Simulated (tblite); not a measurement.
Geometry relaxation, with input and output: C₅H₉Cl₃Si₂ (part 1 of 2)

- system: C₅H₉Cl₃Si₂
- method: GFN2-xTB geometry optimisation, gas phase (tblite 0.8.0)

It belongs to a series of runs on one base structure; here: H on Si replaced by CHCl2.

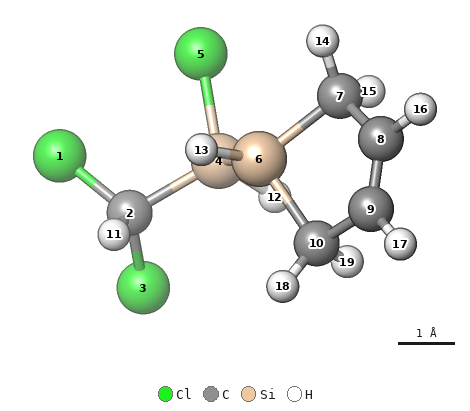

The structure as given in the input (ball-and-stick view, seen at a tilt; atoms are numbered from 1 in the order of the input).

### Input
```
{"job": {"kind": "relax", "xc": "GFN2-xTB", "basis": "xTB"}, "charge": 0, "multiplicity": 1}
Cl    -4.515700     0.332000     0.266300
C     -3.084900    -0.698000     0.150200
Cl    -3.563000    -2.205100    -0.646600
Si    -1.766200     0.118200    -0.900800
Cl    -2.452500     1.977300    -1.471300
Si     0.111600     0.373300     0.235900
C      1.383300     1.417000    -0.663000
C      2.612000     0.722100    -0.232400
C      2.559000    -0.504700     0.145500
C      1.222800    -1.163800     0.144500
H     -2.671400    -0.931300     1.147200
H     -1.510000    -0.717700    -2.097300
H     -0.062100     0.759100     1.636500
H      1.356000     2.474100    -0.333700
H      1.177600     1.323900    -1.746600
H      3.583700     1.285000    -0.245100
H      3.454300    -1.076100     0.478300
H      1.058100    -1.822400     1.006400
H      1.097400    -1.653900    -0.836100
```

The first line tells a small driver script what to run in tblite; the rest is the geometry in Å.

Machine: 1 CPU thread, shared host.

Launched with:
```bash
OMP_NUM_THREADS=1 python <driver script> task.json out
```

### Output
```
step      E/eV     max force
  0    -880.94924    3.651
  1    -881.10806    2.882
  2    -881.22553    0.625
  3    -881.28944    0.791
  4    -881.34211    0.861
  5    -881.38524    0.556
  6    -881.40772    0.309
  7    -881.42341    0.282
  8    -881.43615    0.282
  9    -881.44756    0.343
 10    -881.45912    0.291
 11    -881.46975    0.245
 12    -881.47750    0.210
 13    -881.48369    0.202
 14    -881.48905    0.165
 15    -881.49261    0.117
 16    -881.49543    0.129
 17    -881.49835    0.168
 18    -881.50171    0.156
 19    -881.50536    0.176
 20    -881.50835    0.133
 21    -881.51063    0.108
 22    -881.51298    0.141
 23    -881.51601    0.148
 24    -881.51990    0.183
 25    -881.52412    0.178
 26    -881.52740    0.135
 27    -881.52934    0.083
 28    -881.53066    0.087
 29    -881.53185    0.085
 30    -881.53293    0.088
 31    -881.53395    0.098
 32    -881.53489    0.095
 33    -881.53577    0.071
 34    -881.53650    0.055
 35    -881.53708    0.051
 36    -881.53758    0.053
 37    -881.53808    0.054
 38    -881.53864    0.053
 39    -881.53924    0.050
 40    -881.53983    0.059
 41    -881.54038    0.054
 42    -881.54093    0.057
 43    -881.54155    0.057
 44    -881.54230    0.093
 45    -881.54316    0.105
 46    -881.54407    0.088
 47    -881.54498    0.092
 48    -881.54589    0.094
 49    -881.54670    0.086
 50    -881.54732    0.076
 51    -881.54780    0.050
 52    -881.54829    0.063
 53    -881.54890    0.076
 54    -881.54962    0.086
 55    -881.55034    0.082
 56    -881.55100    0.067
 57    -881.55160    0.064
 58    -881.55226    0.069
 59    -881.55286    0.055
 60    -881.55329    0.040
 61    -881.55366    0.044
 62    -881.55417    0.056
 63    -881.55498    0.072
 64    -881.55605    0.069
 65    -881.55703    0.055
 66    -881.55766    0.065
 67    -881.55796    0.072
 68    -881.55855    0.071
 69    -881.55938    0.087
 70    -881.56094    0.084
 71    -881.56221    0.091
 72    -881.56320    0.088
 73    -881.56445    0.074
 74    -881.56567    0.082
 75    -881.56688    0.092
 76    -881.56810    0.106
 77    -881.56946    0.082
 78    -881.57077    0.074
 79    -881.57194    0.078
 80    -881.57373    0.081
 81    -881.57517    0.091
 82    -881.57603    0.102
 83    -881.57755    0.068
 84    -881.57900    0.069
 85    -881.58092    0.085
 86    -881.58316    0.088
 87    -881.58511    0.104
 88    -881.58707    0.094
 89    -881.58928    0.109
 90    -881.59132    0.100
 91    -881.59286    0.121
 92    -881.59457    0.104
 93    -881.59628    0.094
 94    -881.59761    0.096
 95    -881.59967    0.103
 96    -881.60241    0.114
 97    -881.60460    0.130
 98    -881.60452    0.250
 99    -881.60846    0.101
100    -881.60976    0.077
101    -881.61177    0.111
102    -881.61324    0.096
103    -881.61687    0.131
104    -881.61995    0.159
105    -881.62395    0.193
106    -881.62567    0.273
107    -881.63239    0.150
108    -881.63615    0.102
109    -881.63853    0.097
110    -881.63984    0.084
111    -881.64211    0.076
112    -881.64413    0.105
113    -881.64667    0.093
114    -881.64821    0.109
115    -881.64943    0.087
116    -881.65028    0.089
117    -881.65182    0.066
118    -881.65245    0.055
119    -881.65309    0.048
120    -881.65350    0.052
121    -881.65406    0.053
122    -881.65483    0.076
123    -881.65585    0.085
124    -881.65695    0.101
125    -881.65802    0.065
126    -881.65882    0.068
127    -881.65931    0.094
128    -881.65997    0.072
129    -881.66070    0.057
130    -881.66127    0.056
131    -881.66192    0.051
132    -881.66240    0.045
133    -881.66280    0.041
134    -881.66311    0.033
135    -881.66335    0.025
136    -881.66351    0.025
137    -881.66363    0.019
138    -881.66375    0.028
139    -881.66390    0.027
140    -881.66410    0.027
141    -881.66430    0.028
142    -881.66453    0.032
143    -881.66474    0.032
144    -881.66492    0.028
145    -881.66509    0.023
146    -881.66529    0.023
147    -881.66553    0.037
148    -881.66579    0.038
149    -881.66604    0.030
150    -881.66624    0.033
151    -881.66642    0.035
152    -881.66664    0.039
153    -881.66694    0.037
154    -881.66727    0.050
155    -881.66755    0.044
156    -881.66786    0.042
157    -881.66819    0.036
158    -881.66840    0.031
159    -881.66893    0.042
160    -881.66936    0.050
161    -881.66982    0.045
162    -881.67021    0.031
163    -881.67054    0.028
164    -881.67077    0.029
165    -881.67091    0.034
166    -881.67105    0.043
167    -881.67116    0.032
168    -881.67142    0.023
169    -881.67156    0.019
170    -881.67174    0.016
171    -881.67181    0.019
172    -881.67184    0.012
173    -881.67187    0.009
```

### Trajectory as extended XYZ (Å, eV, eV/Å), 12 of the 174 frames kept, from step=0 to step=173
```
19
Properties=species:S:1:pos:R:3:forces:R:3 step=0 energy=-880.94924
Cl   -4.5157    0.3320    0.2663   -0.1920  -0.0080   0.4260
C    -3.0849   -0.6980    0.1502   -0.2800  -0.3330   0.3740
Cl   -3.5630   -2.2051   -0.6466   -0.0180  -0.3260   0.1650
Si   -1.7662    0.1182   -0.9008   -0.3100   1.0400  -1.9500
Cl   -2.4525    1.9773   -1.4713    0.2040  -0.7000   0.0640
Si    0.1116    0.3733    0.2359    0.2670  -0.1640   0.9090
C     1.3833    1.4170   -0.6630   -0.6490   0.7830   0.0630
C     2.6120    0.7221   -0.2324    2.1600   2.8340  -0.7940
C     2.5590   -0.5047    0.1455    0.8980  -2.7340   1.1870
C     1.2228   -1.1638    0.1445   -0.2910   0.0450   0.0270
H    -2.6714   -0.9313    1.1472   -0.6520  -0.0290  -0.2470
H    -1.5100   -0.7177   -2.0973   -0.3830   0.1560   0.0950
H    -0.0621    0.7591    1.6365    0.0860   0.1180   0.2650
H     1.3560    2.4741   -0.3337    0.2190  -0.4680  -0.5840
H     1.1776    1.3239   -1.7466    0.4360   0.3820   0.3970
H     3.5837    1.2850   -0.2451   -0.9590  -0.5150  -0.1030
H     3.4543   -1.0761    0.4783   -0.7620   0.4420  -0.3210
H     1.0581   -1.8224    1.0064    0.2930  -0.2080  -0.6160
H     1.0974   -1.6539   -0.8361   -0.0680  -0.3140   0.6420
19
Properties=species:S:1:pos:R:3:forces:R:3 step=16 energy=-881.49543
Cl   -4.6119    0.2751    0.3561    0.0410  -0.0020  -0.0110
C    -3.1496   -0.7091    0.1013   -0.0410  -0.0220   0.0280
Cl   -3.6186   -2.2765   -0.5996    0.0190   0.0100  -0.0020
Si   -1.8052    0.1616   -1.0065   -0.0650   0.0560  -0.0970
Cl   -2.5219    1.9396   -1.6057   -0.0280   0.0080   0.0310
Si    0.0989    0.3717    0.2846    0.0880   0.0480   0.0050
C     1.4203    1.4446   -0.5848    0.0860   0.0140  -0.0470
C     2.6984    0.7482   -0.2294    0.0240  -0.0520   0.0600
C     2.6192   -0.5124    0.1614    0.0180   0.0210  -0.0630
C     1.2606   -1.1430    0.2040    0.0290  -0.0470  -0.0050
H    -2.7616   -0.9347    1.0940   -0.0540  -0.0210   0.0500
H    -1.7452   -0.6603   -2.2161   -0.0150  -0.0490  -0.0230
H    -0.0420    0.7987    1.6909   -0.0660   0.0170   0.0070
H     1.4610    2.5023   -0.3355   -0.0430   0.0060   0.0850
H     1.2872    1.3898   -1.6683   -0.0250   0.0660  -0.0590
H     3.6331    1.2788   -0.3118    0.0320   0.0290  -0.0220
H     3.4821   -1.1028    0.4247    0.0280  -0.0250  -0.0140
H     1.1969   -1.8737    1.0059   -0.0690   0.0220   0.0780
H     1.0887   -1.6888   -0.7273    0.0430  -0.0770  -0.0020
19
Properties=species:S:1:pos:R:3:forces:R:3 step=31 energy=-881.53395
Cl   -4.6357    0.2686    0.3398    0.0020  -0.0310   0.0030
C    -3.1701   -0.7162    0.1074   -0.0290  -0.0110  -0.0030
Cl   -3.6242   -2.2880   -0.5962   -0.0090   0.0010   0.0350
Si   -1.8470    0.1488   -1.0420    0.0500  -0.0200  -0.0120
Cl   -2.5972    1.9307   -1.5793    0.0070   0.0510  -0.0040
Si    0.1092    0.3612    0.1876    0.0320   0.0140   0.0580
C     1.4720    1.4740   -0.5692   -0.0450   0.0300   0.0060
C     2.7374    0.7369   -0.2476   -0.0170  -0.0410  -0.0870
C     2.6462   -0.5272    0.1268    0.0150   0.0190   0.0030
C     1.2858   -1.1510    0.2236   -0.0110   0.0080   0.0090
H    -2.8031   -0.9388    1.1095    0.0280   0.0180  -0.0230
H    -1.8642   -0.6771   -2.2489    0.0140  -0.0180  -0.0410
H    -0.1409    0.8020    1.5817    0.0110  -0.0170  -0.0290
H     1.5091    2.4904   -0.1815   -0.0240   0.0220   0.0450
H     1.3706    1.5689   -1.6537    0.0050  -0.0060   0.0010
H     3.6810    1.2489   -0.3635   -0.0070  -0.0110   0.0130
H     3.5119   -1.1305    0.3517    0.0190  -0.0310   0.0070
H     1.2085   -1.7689    1.1173   -0.0070   0.0200   0.0140
H     1.1410   -1.8233   -0.6256   -0.0340   0.0070   0.0060
19
Properties=species:S:1:pos:R:3:forces:R:3 step=47 energy=-881.54498
Cl   -4.6170    0.2474    0.3129   -0.0260  -0.0270  -0.0100
C    -3.1458   -0.7274    0.0848    0.0320   0.0200  -0.0020
Cl   -3.5898   -2.3348   -0.5404    0.0210   0.0440   0.0010
Si   -1.8381    0.1328   -1.0882    0.0910   0.0090   0.0050
Cl   -2.5498    1.9478   -1.5792   -0.0210  -0.0050  -0.0130
Si    0.0977    0.3617    0.1837   -0.0240   0.0310   0.0140
C     1.4643    1.4930   -0.5372   -0.0380  -0.0010   0.0050
C     2.7251    0.7182   -0.2952   -0.0040  -0.0060   0.0220
C     2.6315   -0.5404    0.0944   -0.0050  -0.0360  -0.0690
C     1.2704   -1.1475    0.2564   -0.0490   0.0010   0.0280
H    -2.7478   -0.9002    1.0850   -0.0160  -0.0140   0.0070
H    -1.8708   -0.6699   -2.3136   -0.0040   0.0020   0.0300
H    -0.1816    0.8072    1.5710   -0.0150  -0.0180  -0.0270
H     1.5252    2.4743   -0.0664   -0.0040  -0.0040  -0.0160
H     1.3444    1.6725   -1.6082    0.0010   0.0160   0.0010
H     3.6730    1.2118   -0.4484    0.0060   0.0030  -0.0110
H     3.4959   -1.1606    0.2755    0.0270  -0.0130   0.0050
H     1.2082   -1.7022    1.1910    0.0230  -0.0250   0.0350
H     1.0954   -1.8746   -0.5399    0.0040   0.0220  -0.0050
19
Properties=species:S:1:pos:R:3:forces:R:3 step=63 energy=-881.55498
Cl   -4.6191    0.1964    0.2426   -0.0280  -0.0260  -0.0240
C    -3.1000   -0.7107    0.0695    0.0470   0.0080  -0.0210
Cl   -3.4441   -2.3505   -0.5325   -0.0200   0.0170   0.0340
Si   -1.8023    0.1566   -1.1102    0.0060  -0.0420   0.0290
Cl   -2.5385    1.9523   -1.6323   -0.0110   0.0040  -0.0010
Si    0.0856    0.3775    0.2297   -0.0320  -0.0140  -0.0630
C     1.4526    1.5071   -0.4843   -0.0070   0.0390  -0.0240
C     2.7029    0.6896   -0.3525    0.0000   0.0500  -0.0210
C     2.6035   -0.5717    0.0233    0.0110  -0.0320   0.0500
C     1.2463   -1.1410    0.3118    0.0010  -0.0450  -0.0140
H    -2.7149   -0.8422    1.0818   -0.0330  -0.0130  -0.0160
H    -1.8355   -0.6682   -2.3219    0.0290   0.0350   0.0330
H    -0.2676    0.8090    1.5984    0.0190   0.0190   0.0500
H     1.5614    2.4544    0.0454    0.0140  -0.0120  -0.0270
H     1.2889    1.7600   -1.5359    0.0090   0.0120   0.0480
H     3.6494    1.1578   -0.5786    0.0020  -0.0040  -0.0080
H     3.4652   -1.2123    0.1366    0.0000  -0.0260  -0.0200
H     1.2502   -1.6485    1.2771   -0.0080   0.0270  -0.0060
H     1.0062   -1.9061   -0.4300    0.0020   0.0030   0.0020
19
Properties=species:S:1:pos:R:3:forces:R:3 step=79 energy=-881.57194
Cl   -4.7158    0.0095   -0.0574   -0.0180  -0.0010  -0.0560
C    -3.0908   -0.7112    0.0265    0.0290   0.0690   0.0060
Cl   -3.1744   -2.4168   -0.4562    0.0080  -0.0720  -0.0120
Si   -1.7515    0.2066   -1.0645   -0.0080  -0.0500   0.0130
Cl   -2.5694    1.9290   -1.6917    0.0080   0.0580   0.0290
Si    0.0850    0.4400    0.3392    0.0010  -0.0170  -0.0400
C     1.4669    1.5459   -0.3882    0.0410  -0.0030   0.0130
C     2.6540    0.6336   -0.4902    0.0220   0.0000   0.0150
C     2.5244   -0.6287   -0.1249    0.0180  -0.0650   0.0060
C     1.2032   -1.1140    0.3962    0.0160   0.0290  -0.0050
H    -2.8298   -0.7161    1.0850    0.0080  -0.0070   0.0090
H    -1.5985   -0.6169   -2.2665   -0.0540  -0.0290   0.0160
H    -0.2533    0.8487    1.7182   -0.0050   0.0440   0.0100
H     1.7082    2.4017    0.2426    0.0210   0.0170   0.0000
H     1.2344    1.9518   -1.3748   -0.0350   0.0080   0.0090
H     3.5865    1.0382   -0.8616   -0.0750  -0.0190   0.0050
H     3.3373   -1.3378   -0.1880    0.0070   0.0130   0.0200
H     1.3271   -1.5071    1.4076    0.0200  -0.0030  -0.0540
H     0.8468   -1.9473   -0.2132   -0.0030   0.0300   0.0160
```

The GFN2-xTB geometry optimisation behind this (19 atoms in its input) needed 4.8 s of wall time on one thread of Arm Neoverse N1, with a peak memory of 0.18 GiB. The machine was shared with other jobs.
